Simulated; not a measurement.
## CH3AlB: molecular dynamics (part 1 of 3)

CH3AlB, multiplicity 2, computed with UKS B3LYP-D4/def2-SVP.

It belongs to a series of runs on one base structure; here: dynamics from the highest image of the converged band. Figures and captions count atoms from 1; the log counts them from 0 in places.

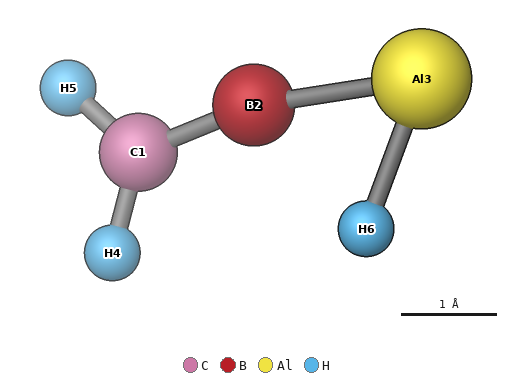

**Figure 1.** The structure as given in the input (ball-and-stick view, seen at an oblique angle; atoms are numbered from 1 in the order of the input). Sticks mark near contacts. Bond lengths as drawn: Al–B 1.97 Å, Al–H 1.68 Å, B–C 1.41 Å and C–H 1.09 to 1.10 Å.

**The input**
```yaml
crystal:
  periodic: [false, false, false]
  atoms:
    - { symbol: C, position_ang: [0.438347, -0.102815, -0.92922] }
    - { symbol: B, position_ang: [-0.175628, 0.503451, 0.191419] }
    - { symbol: Al, position_ang: [-1.029263, 0.944388, 1.907939] }
    - { symbol: H, position_ang: [0.658186, -1.172279, -0.997862] }
    - { symbol: H, position_ang: [0.727932, 0.493475, -1.80231] }
    - { symbol: H, position_ang: [-0.619576, -0.66621, 1.630035] }
magnetization:
  spin_polarized: true
  initial_magnetization: 1
basis:
  gaussian: { orbitals: def2-SVP }
hamiltonian:
  xc: b3lyp
  dispersion: d4
md:
  timestep: 0.5
  n_steps: 200
  ensemble: nve
  temperature: 300.0
  initial_velocities: maxwell_boltzmann
  seed: 10232
```

Machine: 1 thread of Arm Neoverse N1, 24 GiB of memory available, shared host.

Command:
```bash
dft run input.yaml --threads 1 --pin off --max-ram 2048MiB --backend cpu --events-out ev --progress --plain --runs-dir out
```

**What the program printed**
```
Engine: dft, aarch64-unknown-linux-gnu
Functional definition: B3LYP
  parameter a0 = 0.2
  parameter ax = 0.72
  parameter ac = 0.81
  exchange = (1 - a0 - ax)*slater_x + ax*b88_x + a0*exact_x
  correlation = (1 - ac)*vwn_rpa_c + ac*lyp_c
666 factors; integrals over basis functions are off by at most 4.2e-4 eV
mean field evaluation 1: about -8342.7135 eV, gradient 3.8e1 eV
mean field evaluation 2: about -8272.1351 eV, gradient 8.5e1 eV
mean field evaluation 4: about -8351.9776 eV, gradient 7.1e0 eV
mean field evaluation 8: about -8352.3589 eV, gradient 2.4e-1 eV
mean field evaluation 16: about -8352.3601 eV, gradient 1.7e-3 eV
mean field evaluation 32: about -8352.3414 eV, gradient 5.8e-1 eV
mean field -8352.36005925 eV, -306.9435707446 hartree, gradient 5.7e-5 eV, S^2 0.757462; 4 other end points of the search recorded, 0 dependent functions left out
the calculation of the forces begins
reference -8352.36027512 eV, -306.9435786774 hartree; 14, 13 occupied and 47, 48 virtual orbitals, 666 factors
md step     0: t =     0.00 fs  T =   300.0 K  F+E_penalty+E_count = -8352.53867108 eV  E_kin = 0.155112 eV  conserved = -8352.38355908 eV  (61 SCF iters)
these checks for a lower state are left out or cut short: starts, cluster_reference, orbital_swaps, neighbouring_geometries, increment
666 factors; integrals over basis functions are off by at most 4.3e-4 eV
mean field -8352.35841418 eV, -306.9435102893 hartree, gradient 9.1e-6 eV, S^2 0.757312; 0 other end points of the search recorded, 0 dependent functions left out
the calculation of the forces begins
reference -8352.35863009 eV, -306.9435182238 hartree; 14, 13 occupied and 47, 48 virtual orbitals, 666 factors
md step     1: t =     0.50 fs  T =   297.0 K  F+E_penalty+E_count = -8352.53708209 eV  E_kin = 0.153544 eV  conserved = -8352.38353858 eV  (35 SCF iters, 3 dispersion substeps)
[... from here on the SCF iterations and repeated set-up lines of each step are left out, up to the last step ...]
md step     2: t =     1.00 fs  T =   288.5 K  F+E_penalty+E_count = -8352.53265958 eV  E_kin = 0.149179 eV  conserved = -8352.38348054 eV  (35 SCF iters, 3 dispersion substeps)
md step     3: t =     1.50 fs  T =   276.4 K  F+E_penalty+E_count = -8352.52631057 eV  E_kin = 0.142909 eV  conserved = -8352.38340172 eV  (35 SCF iters, 3 dispersion substeps)
md step     4: t =     2.00 fs  T =   262.9 K  F+E_penalty+E_count = -8352.51925985 eV  E_kin = 0.135932 eV  conserved = -8352.38332794 eV  (35 SCF iters, 3 dispersion substeps)
md step     5: t =     2.50 fs  T =   250.2 K  F+E_penalty+E_count = -8352.51265179 eV  E_kin = 0.129369 eV  conserved = -8352.38328310 eV  (35 SCF iters, 3 dispersion substeps)
md step     6: t =     3.00 fs  T =   239.6 K  F+E_penalty+E_count = -8352.50718570 eV  E_kin = 0.123908 eV  conserved = -8352.38327754 eV  (33 SCF iters, 3 dispersion substeps)
md step     7: t =     3.50 fs  T =   231.4 K  F+E_penalty+E_count = -8352.50295806 eV  E_kin = 0.119655 eV  conserved = -8352.38330314 eV  (33 SCF iters, 3 dispersion substeps)
md step     8: t =     4.00 fs  T =   224.8 K  F+E_penalty+E_count = -8352.49958433 eV  E_kin = 0.116246 eV  conserved = -8352.38333851 eV  (34 SCF iters, 3 dispersion substeps)
md step     9: t =     4.50 fs  T =   218.9 K  F+E_penalty+E_count = -8352.49652418 eV  E_kin = 0.113164 eV  conserved = -8352.38336049 eV  (35 SCF iters, 3 dispersion substeps)
md step    10: t =     5.00 fs  T =   212.9 K  F+E_penalty+E_count = -8352.49343735 eV  E_kin = 0.110082 eV  conserved = -8352.38335494 eV  (35 SCF iters, 3 dispersion substeps)
md step    11: t =     5.50 fs  T =   207.1 K  F+E_penalty+E_count = -8352.49040659 eV  E_kin = 0.107085 eV  conserved = -8352.38332120 eV  (35 SCF iters, 3 dispersion substeps)
md step    12: t =     6.00 fs  T =   202.5 K  F+E_penalty+E_count = -8352.48795442 eV  E_kin = 0.104684 eV  conserved = -8352.38327001 eV  (34 SCF iters, 3 dispersion substeps)
md step    13: t =     6.50 fs  T =   200.5 K  F+E_penalty+E_count = -8352.48688109 eV  E_kin = 0.103663 eV  conserved = -8352.38321787 eV  (34 SCF iters, 3 dispersion substeps)
md step    14: t =     7.00 fs  T =   202.7 K  F+E_penalty+E_count = -8352.48800963 eV  E_kin = 0.104829 eV  conserved = -8352.38318056 eV  (34 SCF iters, 3 dispersion substeps)
md step    15: t =     7.50 fs  T =   210.4 K  F+E_penalty+E_count = -8352.49193388 eV  E_kin = 0.108765 eV  conserved = -8352.38316927 eV  (33 SCF iters, 3 dispersion substeps)
md step    16: t =     8.00 fs  T =   223.7 K  F+E_penalty+E_count = -8352.49883974 eV  E_kin = 0.115652 eV  conserved = -8352.38318806 eV  (34 SCF iters, 3 dispersion substeps)
md step    17: t =     8.50 fs  T =   242.2 K  F+E_penalty+E_count = -8352.50844091 eV  E_kin = 0.125208 eV  conserved = -8352.38323290 eV  (34 SCF iters, 3 dispersion substeps)
md step    18: t =     9.00 fs  T =   264.5 K  F+E_penalty+E_count = -8352.52004262 eV  E_kin = 0.136750 eV  conserved = -8352.38329252 eV  (34 SCF iters, 3 dispersion substeps)
md step    19: t =     9.50 fs  T =   288.9 K  F+E_penalty+E_count = -8352.53272250 eV  E_kin = 0.149372 eV  conserved = -8352.38335039 eV  (33 SCF iters, 3 dispersion substeps)
md step    20: t =    10.00 fs  T =   313.7 K  F+E_penalty+E_count = -8352.54559427 eV  E_kin = 0.162206 eV  conserved = -8352.38338851 eV  (33 SCF iters, 3 dispersion substeps)
md step    21: t =    10.50 fs  T =   337.9 K  F+E_penalty+E_count = -8352.55809161 eV  E_kin = 0.174699 eV  conserved = -8352.38339276 eV  (33 SCF iters, 3 dispersion substeps)
md step    22: t =    11.00 fs  T =   361.3 K  F+E_penalty+E_count = -8352.57018461 eV  E_kin = 0.186825 eV  conserved = -8352.38335923 eV  (33 SCF iters, 3 dispersion substeps)
md step    23: t =    11.50 fs  T =   385.1 K  F+E_penalty+E_count = -8352.58243471 eV  E_kin = 0.199137 eV  conserved = -8352.38329801 eV  (33 SCF iters, 3 dispersion substeps)
md step    24: t =    12.00 fs  T =   411.2 K  F+E_penalty+E_count = -8352.59583244 eV  E_kin = 0.212601 eV  conserved = -8352.38323166 eV  (33 SCF iters, 3 dispersion substeps)
md step    25: t =    12.50 fs  T =   441.5 K  F+E_penalty+E_count = -8352.61144667 eV  E_kin = 0.228260 eV  conserved = -8352.38318670 eV  (34 SCF iters, 3 dispersion substeps)
md step    26: t =    13.00 fs  T =   477.4 K  F+E_penalty+E_count = -8352.63001627 eV  E_kin = 0.246835 eV  conserved = -8352.38318171 eV  (33 SCF iters, 3 dispersion substeps)
md step    27: t =    13.50 fs  T =   519.2 K  F+E_penalty+E_count = -8352.65166580 eV  E_kin = 0.268448 eV  conserved = -8352.38321813 eV  (33 SCF iters, 3 dispersion substeps)
md step    28: t =    14.00 fs  T =   565.9 K  F+E_penalty+E_count = -8352.67588049 eV  E_kin = 0.292600 eV  conserved = -8352.38328049 eV  (33 SCF iters, 3 dispersion substeps)
md step    29: t =    14.50 fs  T =   615.8 K  F+E_penalty+E_count = -8352.70174096 eV  E_kin = 0.318396 eV  conserved = -8352.38334484 eV  (33 SCF iters, 3 dispersion substeps)
md step    30: t =    15.00 fs  T =   667.1 K  F+E_penalty+E_count = -8352.72828930 eV  E_kin = 0.344899 eV  conserved = -8352.38339073 eV  (32 SCF iters, 3 dispersion substeps)
md step    31: t =    15.50 fs  T =   718.4 K  F+E_penalty+E_count = -8352.75484842 eV  E_kin = 0.371439 eV  conserved = -8352.38340898 eV  (32 SCF iters, 3 dispersion substeps)
md step    32: t =    16.00 fs  T =   769.3 K  F+E_penalty+E_count = -8352.78117069 eV  E_kin = 0.397768 eV  conserved = -8352.38340317 eV  (33 SCF iters, 3 dispersion substeps)
md step    33: t =    16.50 fs  T =   820.1 K  F+E_penalty+E_count = -8352.80738968 eV  E_kin = 0.424004 eV  conserved = -8352.38338568 eV  (33 SCF iters, 3 dispersion substeps)
md step    34: t =    17.00 fs  T =   871.2 K  F+E_penalty+E_count = -8352.83383126 eV  E_kin = 0.450459 eV  conserved = -8352.38337187 eV  (33 SCF iters, 3 dispersion substeps)
md step    35: t =    17.50 fs  T =   923.3 K  F+E_penalty+E_count = -8352.86077310 eV  E_kin = 0.477398 eV  conserved = -8352.38337499 eV  (44 SCF iters, 3 dispersion substeps)
md step    36: t =    18.00 fs  T =   976.4 K  F+E_penalty+E_count = -8352.88823316 eV  E_kin = 0.504830 eV  conserved = -8352.38340297 eV  (34 SCF iters, 3 dispersion substeps)
md step    37: t =    18.50 fs  T =  1029.7 K  F+E_penalty+E_count = -8352.91584083 eV  E_kin = 0.532384 eV  conserved = -8352.38345724 eV  (33 SCF iters, 3 dispersion substeps)
md step    38: t =    19.00 fs  T =  1081.7 K  F+E_penalty+E_count = -8352.94281512 eV  E_kin = 0.559283 eV  conserved = -8352.38353225 eV  (37 SCF iters, 3 dispersion substeps)
md step    39: t =    19.50 fs  T =  1130.4 K  F+E_penalty+E_count = -8352.96805369 eV  E_kin = 0.584438 eV  conserved = -8352.38361578 eV  (36 SCF iters, 3 dispersion substeps)
md step    40: t =    20.00 fs  T =  1173.3 K  F+E_penalty+E_count = -8352.99032125 eV  E_kin = 0.606629 eV  conserved = -8352.38369220 eV  (36 SCF iters, 3 dispersion substeps)
md step    41: t =    20.50 fs  T =  1208.3 K  F+E_penalty+E_count = -8353.00850163 eV  E_kin = 0.624757 eV  conserved = -8352.38374460 eV  (36 SCF iters, 3 dispersion substeps)
md step    42: t =    21.00 fs  T =  1234.1 K  F+E_penalty+E_count = -8353.02186263 eV  E_kin = 0.638103 eV  conserved = -8352.38375993 eV  (35 SCF iters, 3 dispersion substeps)
md step    43: t =    21.50 fs  T =  1250.4 K  F+E_penalty+E_count = -8353.03025455 eV  E_kin = 0.646520 eV  conserved = -8352.38373459 eV  (34 SCF iters, 3 dispersion substeps)
md step    44: t =    22.00 fs  T =  1258.1 K  F+E_penalty+E_count = -8353.03415914 eV  E_kin = 0.650482 eV  conserved = -8352.38367761 eV  (34 SCF iters, 3 dispersion substeps)
md step    45: t =    22.50 fs  T =  1259.0 K  F+E_penalty+E_count = -8353.03454077 eV  E_kin = 0.650931 eV  conserved = -8352.38360952 eV  (35 SCF iters, 3 dispersion substeps)
md step    46: t =    23.00 fs  T =  1255.2 K  F+E_penalty+E_count = -8353.03252511 eV  E_kin = 0.648971 eV  conserved = -8352.38355460 eV  (36 SCF iters, 3 dispersion substeps)
md step    47: t =    23.50 fs  T =  1248.4 K  F+E_penalty+E_count = -8353.02902331 eV  E_kin = 0.645493 eV  conserved = -8352.38353013 eV  (36 SCF iters, 3 dispersion substeps)
md step    48: t =    24.00 fs  T =  1239.6 K  F+E_penalty+E_count = -8353.02446712 eV  E_kin = 0.640929 eV  conserved = -8352.38353789 eV  (35 SCF iters, 3 dispersion substeps)
md step    49: t =    24.50 fs  T =  1228.6 K  F+E_penalty+E_count = -8353.01877971 eV  E_kin = 0.635216 eV  conserved = -8352.38356418 eV  (35 SCF iters, 3 dispersion substeps)
md step    50: t =    25.00 fs  T =  1214.6 K  F+E_penalty+E_count = -8353.01158486 eV  E_kin = 0.627997 eV  conserved = -8352.38358756 eV  (35 SCF iters, 3 dispersion substeps)
md step    51: t =    25.50 fs  T =  1197.1 K  F+E_penalty+E_count = -8353.00253603 eV  E_kin = 0.618946 eV  conserved = -8352.38358981 eV  (34 SCF iters, 3 dispersion substeps)
md step    52: t =    26.00 fs  T =  1176.0 K  F+E_penalty+E_count = -8352.99159974 eV  E_kin = 0.608036 eV  conserved = -8352.38356355 eV  (35 SCF iters, 3 dispersion substeps)
md step    53: t =    26.50 fs  T =  1152.1 K  F+E_penalty+E_count = -8352.97917579 eV  E_kin = 0.595662 eV  conserved = -8352.38351350 eV  (32 SCF iters, 3 dispersion substeps)
md step    54: t =    27.00 fs  T =  1126.8 K  F+E_penalty+E_count = -8352.96602942 eV  E_kin = 0.582576 eV  conserved = -8352.38345294 eV  (32 SCF iters, 3 dispersion substeps)
md step    55: t =    27.50 fs  T =  1101.8 K  F+E_penalty+E_count = -8352.95308819 eV  E_kin = 0.569690 eV  conserved = -8352.38339785 eV  (31 SCF iters, 3 dispersion substeps)
md step    56: t =    28.00 fs  T =  1078.9 K  F+E_penalty+E_count = -8352.94119216 eV  E_kin = 0.557830 eV  conserved = -8352.38336170 eV  (30 SCF iters, 3 dispersion substeps)
md step    57: t =    28.50 fs  T =  1059.0 K  F+E_penalty+E_count = -8352.93087951 eV  E_kin = 0.547527 eV  conserved = -8352.38335232 eV  (32 SCF iters, 3 dispersion substeps)
md step    58: t =    29.00 fs  T =  1042.3 K  F+E_penalty+E_count = -8352.92226020 eV  E_kin = 0.538890 eV  conserved = -8352.38337060 eV  (32 SCF iters, 3 dispersion substeps)
md step    59: t =    29.50 fs  T =  1028.1 K  F+E_penalty+E_count = -8352.91500056 eV  E_kin = 0.531590 eV  conserved = -8352.38341070 eV  (32 SCF iters, 3 dispersion substeps)
md step    60: t =    30.00 fs  T =  1015.3 K  F+E_penalty+E_count = -8352.90841783 eV  E_kin = 0.524957 eV  conserved = -8352.38346083 eV  (32 SCF iters, 3 dispersion substeps)
md step    61: t =    30.50 fs  T =  1002.2 K  F+E_penalty+E_count = -8352.90166828 eV  E_kin = 0.518163 eV  conserved = -8352.38350574 eV  (37 SCF iters, 3 dispersion substeps)
md step    62: t =    31.00 fs  T =   987.3 K  F+E_penalty+E_count = -8352.89399184 eV  E_kin = 0.510462 eV  conserved = -8352.38352985 eV  (37 SCF iters, 3 dispersion substeps)
md step    63: t =    31.50 fs  T =   969.8 K  F+E_penalty+E_count = -8352.88495684 eV  E_kin = 0.501435 eV  conserved = -8352.38352228 eV  (37 SCF iters, 3 dispersion substeps)
md step    64: t =    32.00 fs  T =   949.9 K  F+E_penalty+E_count = -8352.87462825 eV  E_kin = 0.491147 eV  conserved = -8352.38348152 eV  (37 SCF iters, 3 dispersion substeps)
md step    65: t =    32.50 fs  T =   928.7 K  F+E_penalty+E_count = -8352.86358474 eV  E_kin = 0.480166 eV  conserved = -8352.38341850 eV  (37 SCF iters, 3 dispersion substeps)
md step    66: t =    33.00 fs  T =   907.8 K  F+E_penalty+E_count = -8352.85274392 eV  E_kin = 0.469390 eV  conserved = -8352.38335438 eV  (37 SCF iters, 3 dispersion substeps)
md step    67: t =    33.50 fs  T =   889.1 K  F+E_penalty+E_count = -8352.84303370 eV  E_kin = 0.459721 eV  conserved = -8352.38331252 eV  (37 SCF iters, 3 dispersion substeps)
md step    68: t =    34.00 fs  T =   873.7 K  F+E_penalty+E_count = -8352.83503508 eV  E_kin = 0.451728 eV  conserved = -8352.38330751 eV  (32 SCF iters, 3 dispersion substeps)
md step    69: t =    34.50 fs  T =   861.5 K  F+E_penalty+E_count = -8352.82876115 eV  E_kin = 0.445423 eV  conserved = -8352.38333767 eV  (37 SCF iters, 3 dispersion substeps)
md step    70: t =    35.00 fs  T =   851.6 K  F+E_penalty+E_count = -8352.82368522 eV  E_kin = 0.440299 eV  conserved = -8352.38338592 eV  (39 SCF iters, 3 dispersion substeps)
md step    71: t =    35.50 fs  T =   842.4 K  F+E_penalty+E_count = -8352.81900372 eV  E_kin = 0.435575 eV  conserved = -8352.38342851 eV  (39 SCF iters, 3 dispersion substeps)
md step    72: t =    36.00 fs  T =   832.7 K  F+E_penalty+E_count = -8352.81400244 eV  E_kin = 0.430556 eV  conserved = -8352.38344651 eV  (39 SCF iters, 3 dispersion substeps)
md step    73: t =    36.50 fs  T =   821.8 K  F+E_penalty+E_count = -8352.80835428 eV  E_kin = 0.424921 eV  conserved = -8352.38343293 eV  (40 SCF iters, 3 dispersion substeps)
md step    74: t =    37.00 fs  T =   810.1 K  F+E_penalty+E_count = -8352.80223357 eV  E_kin = 0.418840 eV  conserved = -8352.38339368 eV  (40 SCF iters, 3 dispersion substeps)
md step    75: t =    37.50 fs  T =   798.6 K  F+E_penalty+E_count = -8352.79622890 eV  E_kin = 0.412885 eV  conserved = -8352.38334341 eV  (35 SCF iters, 3 dispersion substeps)
md step    76: t =    38.00 fs  T =   788.8 K  F+E_penalty+E_count = -8352.79111826 eV  E_kin = 0.407819 eV  conserved = -8352.38329893 eV  (35 SCF iters, 3 dispersion substeps)
md step    77: t =    38.50 fs  T =   782.0 K  F+E_penalty+E_count = -8352.78760321 eV  E_kin = 0.404329 eV  conserved = -8352.38327404 eV  (35 SCF iters, 3 dispersion substeps)
md step    78: t =    39.00 fs  T =   779.1 K  F+E_penalty+E_count = -8352.78608687 eV  E_kin = 0.402811 eV  conserved = -8352.38327634 eV  (35 SCF iters, 3 dispersion substeps)
md step    79: t =    39.50 fs  T =   779.9 K  F+E_penalty+E_count = -8352.78654869 eV  E_kin = 0.403243 eV  conserved = -8352.38330608 eV  (34 SCF iters, 3 dispersion substeps)
md step    80: t =    40.00 fs  T =   783.7 K  F+E_penalty+E_count = -8352.78853614 eV  E_kin = 0.405179 eV  conserved = -8352.38335675 eV  (35 SCF iters, 3 dispersion substeps)
md step    81: t =    40.50 fs  T =   788.8 K  F+E_penalty+E_count = -8352.79126663 eV  E_kin = 0.407850 eV  conserved = -8352.38341640 eV  (34 SCF iters, 3 dispersion substeps)
md step    82: t =    41.00 fs  T =   793.6 K  F+E_penalty+E_count = -8352.79381794 eV  E_kin = 0.410348 eV  conserved = -8352.38346985 eV  (63 SCF iters, 3 dispersion substeps)
md step    83: t =    41.50 fs  T =   796.6 K  F+E_penalty+E_count = -8352.79536888 eV  E_kin = 0.411867 eV  conserved = -8352.38350201 eV  (41 SCF iters, 3 dispersion substeps)
md step    84: t =    42.00 fs  T =   796.7 K  F+E_penalty+E_count = -8352.79543587 eV  E_kin = 0.411934 eV  conserved = -8352.38350224 eV  (41 SCF iters, 3 dispersion substeps)
md step    85: t =    42.50 fs  T =   794.1 K  F+E_penalty+E_count = -8352.79403580 eV  E_kin = 0.410567 eV  conserved = -8352.38346903 eV  (41 SCF iters, 3 dispersion substeps)
```

Cost: the B3LYP-D4/def2-SVP dynamics run behind this (6 atoms in its input) needed 14 min on one thread of Arm Neoverse N1. The machine was shared, so the time is rough. The program was a development build.
